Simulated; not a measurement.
## What a change does: single-point calculation on Rh

System: Rh (1 atom in the cell).
Method of run 1: DFT PBE, scalar-relativistic, plane waves, PAW, no spin polarisation.

The structure was built on a prototype by a generator; it need not be a known phase. Text and figures count atoms from 1; the logs count them from 0 in places.

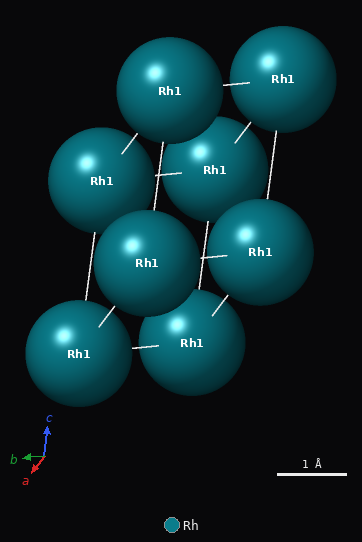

Figure 1. The structure as given in the input (spheres-only view of the cell of the calculation, seen at an oblique angle; atoms are numbered from 1 in the order of the input).

The input, run 1:
```yaml
crystal:
  lattice:
    - [-1.5080309994, 1.5080309994, 1.5080309994]
    - [1.5080309994, -1.5080309994, 1.5080309994]
    - [1.5080309994, 1.5080309994, -1.5080309994]
  atoms:
    - { symbol: Rh, position: [0.0, 0.0, 0.0] }
basis:
  ecutwfc: 420
  ecutrho_ratio: 4
kpoints:
  mp_grid: { grid: [10, 10, 10] }
hamiltonian:
  xc: pbe
scf:
  occupations: { method: gaussian, width: 0.05 }
output:
  forces: true
  stress: true
  eigenvalues: true
```

Hardware: 2 threads of an Arm (aarch64) CPU, shared host.

Output, shortened to warnings, some set-up lines, iterations and results (run 1):
```
Basis set: ecut = 420 eV, 249 PW (Γ), exchange–correlation on 36×36×36 points (8 copies of the dense FFT grid, shifted against one another)
Symmetry: 48 space group operations
k-points: 47 of 1000
Initial density: superposition of atomic densities (neutral atoms: chi_scale 0, normalization atom), corrected by the library's trained network
[...]
SCF iter   1: F=—  HF=-6402.510808 eV  |F-HF|=—  |Δ(HF+E_count)|=         —  Δρ=6.99e-3  dr2=1.55e-3  ethr=1.77e-3  ⟨swp⟩=5.0  Hψ=3347  notcnv=0
SCF iter   2: F=—  HF=-6402.511044 eV  |F-HF|=—  |Δ(HF+E_count)|=   2.36e-4  Δρ=3.13e-3  dr2=2.68e-4  ethr=9.11e-6  ⟨swp⟩=2.3  Hψ=1214  notcnv=0
SCF iter   3: F=—  HF=-6402.511110 eV  |F-HF|=—  |Δ(HF+E_count)|=   6.58e-5  Δρ=1.52e-3  dr2=6.02e-5  ethr=1.58e-6  ⟨swp⟩=2.4  Hψ=893  notcnv=0
SCF iter   4: F=—  HF=-6402.511138 eV  |F-HF|=—  |Δ(HF+E_count)|=   2.80e-5  Δρ=8.12e-5  dr2=2.19e-7  ethr=3.54e-7  ⟨swp⟩=2.4  Hψ=931  notcnv=0
SCF iter   5: F=-6402.511138 eV  HF=-6402.511138 eV  |F-HF|=1.12e-9  |Δ(HF+E_count)|=   2.81e-7  Δρ=1.05e-5  dr2=5.02e-9  ethr=1.29e-9  ⟨swp⟩=2.0  Hψ=854  notcnv=0
SCF iter   6: F=-6402.511138 eV  HF=-6402.511138 eV  |F-HF|=2.24e-10  |Δ(HF+E_count)|=  2.55e-11  Δρ=2.42e-6  dr2=4.65e-10  ethr=2.95e-11  ⟨swp⟩=2.9  Hψ=2010  notcnv=0
SCF 1 converged in 6 iterations: F = -6402.511138 eV  dr2 = 4.65e-10
SCF converged after 6 iterations
Free energy (F): -6402.511138 eV
Harris-Foulkes:  -6402.511138 eV  (|F-HF|=2.24e-10)
Internal energy: -6402.507609 eV  (E = F + TS)
E sigma→0 (E₀):  -6402.509374 eV
Entropy (-TS):   -0.003529 eV (-3.529 meV/atom)
Fermi energy:    22.286887 eV
--- Per-component energies (eV) ---
  E_band       = -81.704273
  E_kinetic    = 574.803828
  E_local      = -1564.338376  (includes V_loc(G=0)·N_el)
  E_nonlocal   = 355.965552
  E_hartree    = 551.347331
  E_xc         = -222.081196
  E_vxc        = -278.815596  (∫ρ·V_xc dr)
  E_paw        = -3587.537570  (= ΣΔE_a)
  E_vpaw       = -272.015902  (= ΣTr[D̂ρ^β])
  E_aug_tail   = 0.000881  (compensation charges beyond the density's cutoff)
  E_ewald      = -2510.668061
  E_smearing   = -0.003529  (= −TS)
  E_closure    = 0.000000  (closes the sum)
  Σ components = -6402.511138   (vs F -6402.511138, Δ=0.00e0)
--- Forces (eV/Å), atoms counted from 1 ---
  atom   1  Rh     0.00000000    -0.00000000    -0.00000000
  max |Σ_I F_I| component: 3.18e-32 eV/Å
--- Stress (GPa, compression-positive) ---
       14.178590      -0.000000       0.000000
       -0.000000      14.178590      -0.000000
       -0.000000      -0.000000      14.178590
  P = ⅓ Tr σ = 14.1786 GPa (141.786 kbar)
```

The input of run 2 differs as follows (lines with − go, lines with + come):
```diff
-    - [-1.5080309994, 1.5080309994, 1.5080309994]
-    - [1.5080309994, -1.5080309994, 1.5080309994]
-    - [1.5080309994, 1.5080309994, -1.5080309994]
+    - [-1.554122888, 1.554122888, 1.554122888]
+    - [1.554122888, -1.554122888, 1.554122888]
+    - [1.554122888, 1.554122888, -1.554122888]
```

Predict how the results change.

With the same functional and potentials, run 2 lies 17.1 meV per atom lower. The pressure goes from 14.18 to −7.94 GPa. The volume per atom goes from 13.72 to 15.01 Å³. The number of SCF iterations is the same. The plane waves at Γ go from 249 to 321.

Output, shortened to warnings, some set-up lines, iterations and results (run 2):
```
Basis set: ecut = 420 eV, 321 PW (Γ), exchange–correlation on 36×36×36 points (8 copies of the dense FFT grid, shifted against one another)
Symmetry: 48 space group operations
k-points: 47 of 1000
Initial density: superposition of atomic densities (neutral atoms: chi_scale 0, normalization atom), corrected by the library's trained network
[...]
SCF iter   1: F=—  HF=-6402.528087 eV  |F-HF|=—  |Δ(HF+E_count)|=         —  Δρ=5.52e-3  dr2=1.19e-3  ethr=1.77e-3  ⟨swp⟩=5.1  Hψ=3323  notcnv=0
SCF iter   2: F=—  HF=-6402.528228 eV  |F-HF|=—  |Δ(HF+E_count)|=   1.41e-4  Δρ=2.56e-3  dr2=2.22e-4  ethr=6.98e-6  ⟨swp⟩=2.1  Hψ=1224  notcnv=0
SCF iter   3: F=—  HF=-6402.528231 eV  |F-HF|=—  |Δ(HF+E_count)|=   2.99e-6  Δρ=1.27e-3  dr2=4.76e-5  ethr=1.31e-6  ⟨swp⟩=2.4  Hψ=872  notcnv=0
SCF iter   4: F=—  HF=-6402.528243 eV  |F-HF|=—  |Δ(HF+E_count)|=   1.18e-5  Δρ=7.84e-5  dr2=3.04e-7  ethr=2.80e-7  ⟨swp⟩=2.5  Hψ=916  notcnv=0
SCF iter   5: F=-6402.528243 eV  HF=-6402.528244 eV  |F-HF|=1.01e-8  |Δ(HF+E_count)|=   2.47e-7  Δρ=1.52e-5  dr2=1.58e-8  ethr=1.79e-9  ⟨swp⟩=2.0  Hψ=923  notcnv=0
SCF iter   6: F=-6402.528243 eV  HF=-6402.528243 eV  |F-HF|=1.05e-9  |Δ(HF+E_count)|=   4.46e-9  Δρ=4.12e-6  dr2=1.71e-9  ethr=9.30e-11  ⟨swp⟩=3.0  Hψ=2009  notcnv=0
SCF 1 converged in 6 iterations: F = -6402.528243 eV  dr2 = 1.71e-9
SCF converged after 6 iterations
Free energy (F): -6402.528243 eV
Harris-Foulkes:  -6402.528243 eV  (|F-HF|=1.05e-9)
Internal energy: -6402.524572 eV  (E = F + TS)
E sigma→0 (E₀):  -6402.526408 eV
Entropy (-TS):   -0.003672 eV (-3.672 meV/atom)
Fermi energy:    19.829650 eV
--- Per-component energies (eV) ---
  E_band       = -118.651112
  E_kinetic    = 571.899576
  E_local      = -1674.232879  (includes V_loc(G=0)·N_el)
  E_nonlocal   = 355.917355
  E_hartree    = 588.421048
  E_xc         = -220.915840
  E_vxc        = -277.213644  (∫ρ·V_xc dr)
  E_paw        = -3587.407579  (= ΣΔE_a)
  E_vpaw       = -271.866023  (= ΣTr[D̂ρ^β])
  E_aug_tail   = 0.000880  (compensation charges beyond the density's cutoff)
  E_ewald      = -2436.207133
  E_smearing   = -0.003672  (= −TS)
  E_closure    = 0.000000  (closes the sum)
  Σ components = -6402.528243   (vs F -6402.528243, Δ=0.00e0)
--- Forces (eV/Å), atoms counted from 1 ---
  atom   1  Rh     0.00000000    -0.00000000     0.00000000
  max |Σ_I F_I| component: 6.37e-32 eV/Å
--- Stress (GPa, compression-positive) ---
       -7.935748      -0.000000       0.000000
       -0.000000      -7.935748      -0.000000
        0.000000       0.000000      -7.935748
  P = ⅓ Tr σ = -7.9357 GPa (-79.357 kbar)
```

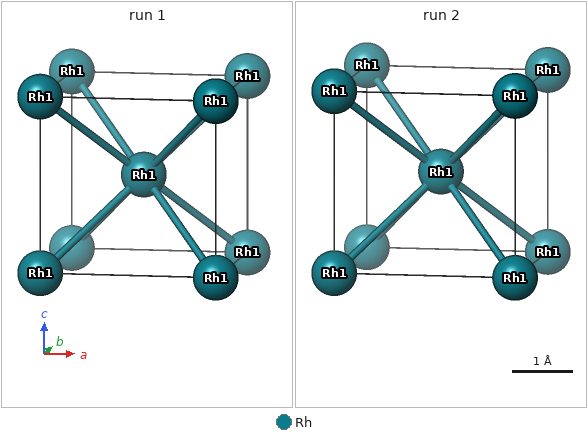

Figure 2. The two input geometries at one scale (ball-and-stick view of the cell 2 times as large as that of the calculation, set on its symmetry axes, seen slightly off an axis). The atoms keep their places relative to the cell (all moves are under 0.005 Å). The drawn cell changes as follows: a = b = c 3.016 → 3.108 Å (+3.1 %); the volume changes by +9.5 %. Among the contacts that change: Rh1–Rh1 2.612 → 2.692 Å.

The two runs side by side:

```tsv
quantity	run 1	run 2
outcome	converged	converged
free energy per atom (eV)	−6402.5111	−6402.5282
energy per atom, smearing taken to zero (eV)	−6402.5094	−6402.5264
gap on the mesh (eV)	0.00	0.00
pressure (GPa)	14.18	−7.94
volume per atom (Å³)	13.72	15.01
largest force (eV/Å)	0.000	0.000
SCF iterations	6	6
irreducible k-points	47	47
plane waves at Γ	249	321
```

For run 1: The cell is under a pressure of 14.2 GPa at this level, so it is not at its equilibrium volume. For run 2: The cell is under a tension of 7.9 GPa at this level, so it is not at its equilibrium volume.

Of two timed runs behind this (PBE single point), the shorter took 0.35 s of wall time and the longer 0.37 s, on 2 threads (processor not recorded). The program was a development build.
